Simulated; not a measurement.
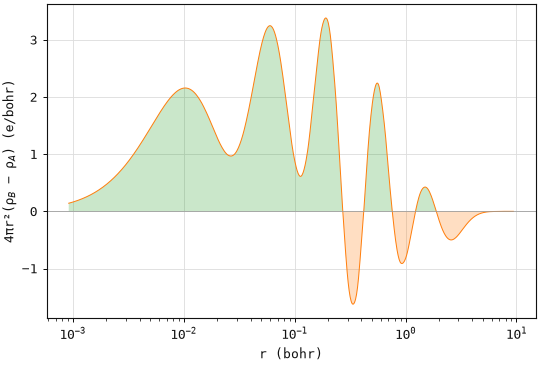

Two nuclei with the same 54 electrons, [Xe], were computed: Ba²⁺; Cs⁺. The calculation used the in-house radial solver at this level: scalar-relativistic Kohn-Sham, PBE, spin-polarised, spherical densities, finite nucleus.

The plot shows the radial density of run B less that of run A; on the logarithmic r axis, areas aren't charges.

> Assign A and B and describe the change of the density.

A is Cs⁺; B is Ba²⁺. B holds 1.2 electrons more than A where the difference is positive (most at r = 0.19 bohr) and 1.2 electrons fewer where it is negative (most at r = 0.34 bohr), with no net change. The larger nuclear charge draws every shell in.

Timing: of two timed runs behind this, the shorter needed 6.6 s of wall time and the longer 7.7 s, on one thread (processor not recorded).
